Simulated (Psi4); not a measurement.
**CH$_{6}$N (charge +1): field calculation**

The run: field calculation of CH$_{6}$N, charge +1, SMILES C[NH3+]. Method and program: MP2-F12/aug-cc-pVDZ, RHF, in an applied electric field (Psi4 1.11).

The geometry comes from this level: PBE0-D4/def2-TZVP.

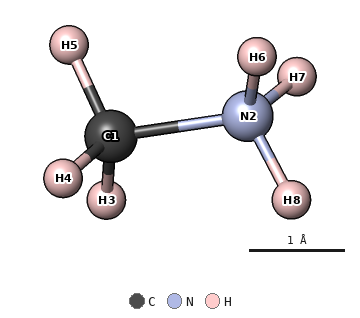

Fig. 1: The structure (ball-and-stick view, seen at a tilt; atoms are numbered from 1 in the order of the input).

The input (job.inp):
```
memory 1.6 GB

molecule {
  1 1
  C     -0.225100     0.293000    -0.663400
  N      0.218700    -0.284600     0.644500
  H     -0.041000    -0.440800    -1.444600
  H     -1.286800     0.519400    -0.597800
  H      0.345600     1.199300    -0.851500
  H      0.065500     0.371300     1.413900
  H      1.214900    -0.515300     0.632300
  H     -0.291800    -1.142300     0.866700
  symmetry c1
  no_reorient
  no_com
}

set basis aug-cc-pVDZ
set reference rhf
set scf_type df
set freeze_core true
set perturb_h true
set perturb_with dipole
set perturb_dipole [0.0, 0.0, 0.005]
set guess sadno
set maxiter 80

E = energy('mp2-f12')
```

Hardware: 1 thread of AMD EPYC (Zen 3), 64 GiB of memory available, shared host.

Launch command:
```bash
psi4 job.inp job.out -n 1
```

Output:
```
Psi4 1.11 release

   => Loading Basis Set <=

    Name: AUG-CC-PVDZ
    Role: ORBITAL
    Keyword: BASIS

         ---------------------------------------------------------
                                   SCF
                              RHF Reference
                        1 Threads,   1525 MiB Core
         ---------------------------------------------------------

  ==> Geometry <==

    Molecular point group: c1
    Full point group: C1

    Geometry (in Angstrom), charge = 1, multiplicity = 1:

       Center              X                  Y                   Z               Mass
    ------------   -----------------  -----------------  -----------------  -----------------
         C           -0.225100000000     0.293000000000    -0.663400000000    12.000000000000
         N            0.218700000000    -0.284600000000     0.644500000000    14.003074004430
         H           -0.041000000000    -0.440800000000    -1.444600000000     1.007825032230
         H           -1.286800000000     0.519400000000    -0.597800000000     1.007825032230
         H            0.345600000000     1.199300000000    -0.851500000000     1.007825032230
         H            0.065500000000     0.371300000000     1.413900000000     1.007825032230
         H            1.214900000000    -0.515300000000     0.632300000000     1.007825032230
         H           -0.291800000000    -1.142300000000     0.866700000000     1.007825032230

  Running in c1 symmetry.

  Rotational constants: A =      2.83057  B =      0.67597  C =      0.67596 [cm^-1]
  Rotational constants: A =  84858.36025  B =  20265.12955  C =  20264.91650 [MHz]
  Nuclear repulsion =   47.972715983558423

  Charge       = 1
  Multiplicity = 1
  Electrons    = 18
  Nalpha       = 9
  Nbeta        = 9

  ==> Algorithm <==

  SCF Algorithm Type is DF.
  DIIS enabled.
  MOM disabled.
  Fractional occupation disabled.
  Guess Type is SADNO.
  Energy threshold   = 1.00e-08
  Density threshold  = 1.00e-08
  Integral threshold = 1.00e-12

  ==> Primary Basis <==

  Basis Set: AUG-CC-PVDZ
    Blend: AUG-CC-PVDZ
    Number of shells: 48
    Number of basis functions: 100
    Number of Cartesian functions: 104
    Spherical Harmonics?: true
    Max angular momentum: 2

   => Loading Basis Set <=

    Name: (AUG-CC-PVDZ AUX)
    Role: RIFIT
    Keyword: DF_BASIS_F12

  ==> Integral Setup <==

  DFHelper Memory: AOs need 0.023 GiB; user supplied 1.118 GiB.
  SCF_SUBTYPE=INCORE selected. In-core MEM_DF algorithm will be used.
  Using in-core AOs.

  ==> MemDFJK: Density-Fitted J/K Matrices <==

    J tasked:                   Yes
    K tasked:                   Yes
    wK tasked:                   No
    Memory [MiB]:              1144
    Algorithm:                 Core
    Schwarz Cutoff:           1E-12
    Mask sparsity (%):       0.0000
    Fitting Condition:        1E-10

   => Auxiliary Basis Set <=

  Basis Set: (AUG-CC-PVDZ AUX)
    Blend: AUG-CC-PVDZ-RI
    Number of shells: 98
    Number of basis functions: 282
    Number of Cartesian functions: 322
    Spherical Harmonics?: true
    Max angular momentum: 3

  Perturbing V by 0.005000 mu(z).
  Minimum eigenvalue in the overlap matrix is 2.5101114488E-04.
  Reciprocal condition number of the overlap matrix is 2.1303440392E-05.
    Using symmetric orthogonalization.

  ==> Pre-Iterations <==

   -------------------------------------------------------
    Irrep   Nso     Nmo     Nalpha   Nbeta   Ndocc  Nsocc
   -------------------------------------------------------
     A        100     100       9       9       9       0
   -------------------------------------------------------
    Total     100     100       9       9       9       0
   -------------------------------------------------------

  ==> Iterations <==

                           Total Energy        Delta E     RMS |[F,P]|

   @DF-RHF iter   1:   -94.27674479040648   -9.42767e+01   1.56218e-02 ADIIS/DIIS
   @DF-RHF iter   2:   -95.42426122906488   -1.14752e+00   5.83439e-03 ADIIS/DIIS
   @DF-RHF iter   3:   -95.57297582870744   -1.48715e-01   1.80727e-03 ADIIS/DIIS
   @DF-RHF iter   4:   -95.58933652013434   -1.63607e-02   2.86132e-04 ADIIS/DIIS
   @DF-RHF iter   5:   -95.59004211090435   -7.05591e-04   9.99857e-05 DIIS
   @DF-RHF iter   6:   -95.59010682922586   -6.47183e-05   1.64465e-05 DIIS
   @DF-RHF iter   7:   -95.59010952473290   -2.69551e-06   3.16211e-06 DIIS
   @DF-RHF iter   8:   -95.59010964206674   -1.17334e-07   5.69720e-07 DIIS
   @DF-RHF iter   9:   -95.59010964585505   -3.78832e-09   1.02447e-07 DIIS
   @DF-RHF iter  10:   -95.59010964598380   -1.28750e-10   1.25397e-08 DIIS
   @DF-RHF iter  11:   -95.59010964598544   -1.63425e-12   2.00245e-09 DIIS
  Energy and wave function converged.

  ==> Post-Iterations <==

    Orbital Energies [Eh]
    ---------------------

    Doubly Occupied:

       1A    -15.924662     2A    -11.494276     3A     -1.534359
       4A     -1.175294     5A     -0.991116     6A     -0.990688
       7A     -0.866940     8A     -0.776723     9A     -0.775894

    Virtual:

      10A     -0.141185    11A     -0.096478    12A     -0.092251
      13A     -0.079140    14A     -0.039466    15A     -0.033744
      16A     -0.031178    17A     -0.005514    18A      0.000736
      19A      0.003816    20A      0.021193    21A      0.023294
      22A      0.038649    23A      0.069253    24A      0.071104
      25A      0.074811    26A      0.112090    27A      0.116017
      28A      0.133489    29A      0.185026    30A      0.185170
      31A      0.221724    32A      0.251114    33A      0.262793
      34A      0.265544    35A      0.274161    36A      0.275678
      37A      0.307571    38A      0.308442    39A      0.361248
      40A      0.361874    41A      0.376425    42A      0.396600
      43A      0.400056    44A      0.410664    45A      0.412352
      46A      0.440229    47A      0.441219    48A      0.481489
      49A      0.482604    50A      0.487869    51A      0.546496
      52A      0.547722    53A      0.548740    54A      0.634341
      55A      0.635067    56A      0.729055    57A      0.787202
      58A      0.788319    59A      0.847702    60A      0.848179
      61A      0.883399    62A      0.937924    63A      1.071612
      64A      1.103836    65A      1.103908    66A      1.329985
      67A      1.330610    68A      1.509401    69A      1.509468
      70A      1.587590    71A      1.639445    72A      1.672241
      73A      1.685670    74A      1.686506    75A      1.707257
      76A      1.841852    77A      1.842419    78A      1.889667
      79A      2.002472    80A      2.003411    81A      2.052324
      82A      2.081392    83A      2.081941    84A      2.177179
      85A      2.178508    86A      2.209867    87A      2.210101
      88A      2.231617    89A      2.456048    90A      2.456234
      91A      2.493246    92A      2.566415    93A      2.625307
      94A      2.625713    95A      2.673878    96A      2.840196
      97A      2.840542    98A      2.923205    99A      3.283684
     100A      3.283926

    Final Occupation by Irrep:
              A
    DOCC [     9 ]
    NA   [     9 ]
    NB   [     9 ]

  @DF-RHF Final Energy:   -95.59010964598544

   => Energetics <=

    Nuclear Repulsion Energy =             47.9727159835584231
    One-Electron Energy =                -218.0657460633721598
    Two-Electron Energy =                  74.5029204338282938
    Total Energy =                        -95.5901096459854358

Computation Completed

Properties will be evaluated at   0.000000,   0.000000,   0.000000 [a0]

Properties computed using the SCF density matrix

 Multipole Moments:

 ------------------------------------------------------------------------------------
     Multipole            Electronic (a.u.)      Nuclear  (a.u.)        Total (a.u.)
 ------------------------------------------------------------------------------------

 L = 1.  Multiply by 2.5417464519 to convert [e a0] to [Debye]
 Dipole X            :         -0.0830887            0.3528119            0.2697231
 Dipole Y            :          0.1075377           -0.4584476           -0.3509098
 Dipole Z            :         -0.3380249            1.0395383            0.7015134
 Magnitude           :                                                    0.8294633

 ------------------------------------------------------------------------------------

	total time  =          1 seconds =       0.02 minutes

  //>>>>>>>>>>>>>>>>>>>>>>>>>>>>>>>>>>>//
  //               DFMP2               //
  //<<<<<<<<<<<<<<<<<<<<<<<<<<<<<<<<<<<//

   => Loading Basis Set <=

    Name: (AUG-CC-PVDZ AUX)
    Role: RIFIT
    Keyword: DF_BASIS_F12

	 --------------------------------------------------------
	                          DF-MP2
	      2nd-Order Density-Fitted Moller-Plesset Theory
	              RMP2 Wavefunction,   1 Threads

	 --------------------------------------------------------

   => Auxiliary Basis Set <=

  Basis Set: (AUG-CC-PVDZ AUX)
    Blend: AUG-CC-PVDZ-RI
    Number of shells: 98
    Number of basis functions: 282
    Number of Cartesian functions: 322
    Spherical Harmonics?: true
    Max angular momentum: 3

	 --------------------------------------------------------
	                 NBF =   100, NAUX =   282
	 --------------------------------------------------------
	   CLASS    FOCC     OCC    AOCC    AVIR     VIR    FVIR
	   PAIRS       2       9       7      91      91       0
	 --------------------------------------------------------

	-----------------------------------------------------------
	 ==================> DF-MP2 Energies <====================
	-----------------------------------------------------------
	 Reference Energy          =     -95.5901096459854358 [Eh]
	 Singles Energy            =      -0.0000000000000000 [Eh]
	 Same-Spin Energy          =      -0.0730069354675979 [Eh]
	 Opposite-Spin Energy      =      -0.2608649195551578 [Eh]
	 Correlation Energy        =      -0.3338718550227557 [Eh]
	 Total Energy              =     -95.9239815010081855 [Eh]
	-----------------------------------------------------------
	 ================> DF-SCS-MP2 Energies <==================
	-----------------------------------------------------------
	 SCS Same-Spin Scale       =       0.3333333333333333 [-]
	 SCS Opposite-Spin Scale   =       1.2000000000000000 [-]
	 SCS Same-Spin Energy      =      -0.0243356451558660 [Eh]
	 SCS Opposite-Spin Energy  =      -0.3130379034661894 [Eh]
	 SCS Correlation Energy    =      -0.3373735486220553 [Eh]
	 SCS Total Energy          =     -95.9274831946074897 [Eh]
	-----------------------------------------------------------

	total time  =          1 seconds =       0.02 minutes

  //>>>>>>>>>>>>>>>>>>>>>>>>>>>>>>>>>>>//
  //              MP2-F12              //
  //<<<<<<<<<<<<<<<<<<<<<<<<<<<<<<<<<<<//

 -----------------------------------------------------------
                      DF-MP2-F12/3C(FIX)
             Density-Fitted Explicitly Correlated
               2nd Order Moeller-Plesset Theory
                RMP2 Wavefunction,  1 Threads

 -----------------------------------------------------------

 Using DF INCORE algorithm

 ===> Forming the OBS and CABS <===

  Orbital Basis Set (OBS)
  Basis Set: AUG-CC-PVDZ
    Blend: AUG-CC-PVDZ
    Number of shells: 48
    Number of basis functions: 100
    Number of Cartesian functions: 104
    Spherical Harmonics?: true
    Max angular momentum: 2

  Complementary Auxiliary Basis Set (CABS)
    Orthogonalizing basis for space RIBS.
    0 linear dependencies will be 'removed'.
    Projecting out 'ALL' from 'RIBS' to obtain space 'CABS'
    0 linear dependencies will be 'removed'.
        Orbital space before projecting out:    (n = 1): 370
        Orbital space after projecting out:     (n = 1): 270

  Basis Set: CABS
    Blend: AUG-CC-PVDZ + AUG-CC-PVDZ-OPTRI
    Number of shells: 130
    Number of basis functions: 370
    Number of Cartesian functions: 424
    Spherical Harmonics?: true
    Max angular momentum: 4

  Auxiliary Basis Set
  Basis Set: (AUG-CC-PVDZ AUX)
    Blend: AUG-CC-PVDZ-RI
    Number of shells: 98
    Number of basis functions: 282
    Number of Cartesian functions: 322
    Spherical Harmonics?: true
    Max angular momentum: 3

  Frozen Core Orbitals:   2

  ----------------------------------------
      NOCC   NOBS   NCABS    NRI   NAUX
  ----------------------------------------
         9    100     270    370    282
  ----------------------------------------

 ===> Forming the Integrals <===
 No screening will be used to compute integrals
   Fock Matrix
   One-Electron Integrals
     Forming J
     Forming K

 ===> Forming the F12 Intermediate Tensors <===
   [J_AB]^(-1)
   V Intermediate
   X Intermediate
   C Intermediate
   B Intermediate

 ===> Computing F12/3C(FIX) Energy Correction <===

  i   j  |     E_F12(Singlet)     E_F12(Triplet)            E_F12
 ----------------------------------------------------------------------
  3   3  |    -0.002630973329     0.000000000000      -0.002630973329
  3   4  |    -0.002406080410    -0.000418488812      -0.002824569222
  3   5  |    -0.005575360597    -0.001306069656      -0.006881430253
  3   6  |    -0.005572299545    -0.001307930285      -0.006880229829
  3   7  |    -0.004863222355    -0.001118935400      -0.005982157754
  3   8  |    -0.001016977340    -0.000418619163      -0.001435596504
  3   9  |    -0.001012393894    -0.000418016898      -0.001430410792
  4   4  |    -0.002107777340     0.000000000000      -0.002107777340
  4   5  |    -0.001672061326    -0.000746526183      -0.002418587509
  4   6  |    -0.001675822198    -0.000747748221      -0.002423570419
  4   7  |    -0.004219846932    -0.000763045613      -0.004982892545
  4   8  |    -0.004449200238    -0.000923156705      -0.005372356943
  4   9  |    -0.004447671558    -0.000926371682      -0.005374043239
  5   5  |    -0.004124833560     0.000000000000      -0.004124833560
  5   6  |    -0.002966669156    -0.001999385186      -0.004966054341
  5   7  |    -0.002206133443    -0.001734438462      -0.003940571905
  5   8  |    -0.000620120384    -0.000469066030      -0.001089186414
  5   9  |    -0.001674379528    -0.000171763161      -0.001846142689
  6   6  |    -0.004129734008     0.000000000000      -0.004129734008
  6   7  |    -0.002214592506    -0.001737832244      -0.003952424750
  6   8  |    -0.001688843093    -0.000171167069      -0.001860010162
  6   9  |    -0.000617734456    -0.000468624722      -0.001086359178
  7   7  |    -0.003853570572     0.000000000000      -0.003853570572
  7   8  |    -0.002328884449    -0.001302147715      -0.003631032165
  7   9  |    -0.002313482478    -0.001304702003      -0.003618184481
  8   8  |    -0.003956641233     0.000000000000      -0.003956641233
  8   9  |    -0.002813501979    -0.001579661784      -0.004393163763
  9   9  |    -0.003996883123     0.000000000000      -0.003996883123

 ===> DF-MP2-F12/3C(FIX) Energies <===

     RHF Reference Energy:              -95.590109645985
     CABS Singles Correction:            -0.014174208369
     CABS-corrected Reference Energy:   -95.604283854355
     MP2 Correlation Energy:             -0.333871855023
     F12/3C(FIX) Correction Energy:      -0.101189388022
     MP2-F12/3C(FIX) Correlation Energy: -0.435061243045
  Total DF-MP2-F12/3C(FIX) Energy:      -96.039345097400

	total time  =         16 seconds =       0.27 minutes

    Psi4 run time: 0:00:17.87
```

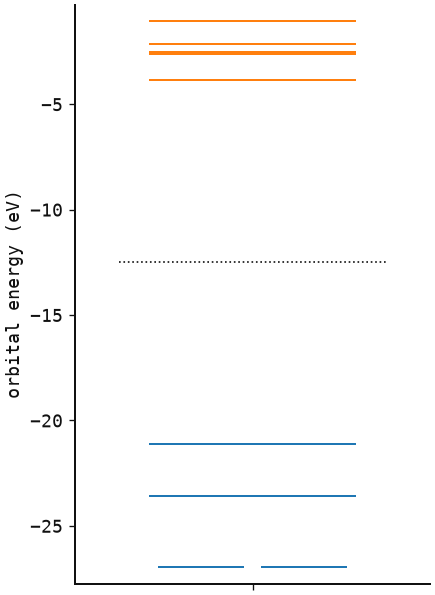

Fig. 2: Orbital energies near the frontier (SCF reference); the dotted line parts filled from empty levels, and levels within 0.02 eV of each other stand side by side. Highest filled −21.11 eV, lowest empty −3.84 eV, 17.27 eV apart.

Summary:

```json
{"quantity": "outcome", "value": "converged"}
{"quantity": "total energy", "value": "−96.039345 hartree"}
{"quantity": "SCF energy", "value": "−95.590110 hartree"}
{"quantity": "MP2 energy", "value": "−95.923982 hartree"}
{"quantity": "correlation energy", "value": "−0.435061 hartree"}
{"quantity": "basis functions", "value": "100"}
{"quantity": "HOMO of the SCF reference", "value": "−21.11 eV"}
{"quantity": "LUMO of the SCF reference", "value": "−3.84 eV"}
{"quantity": "wall time", "value": "19 s"}
{"quantity": "peak memory", "value": "1.6 GiB"}
```

Notes:

Settings chosen away from the usual ones: guess set to sadno.
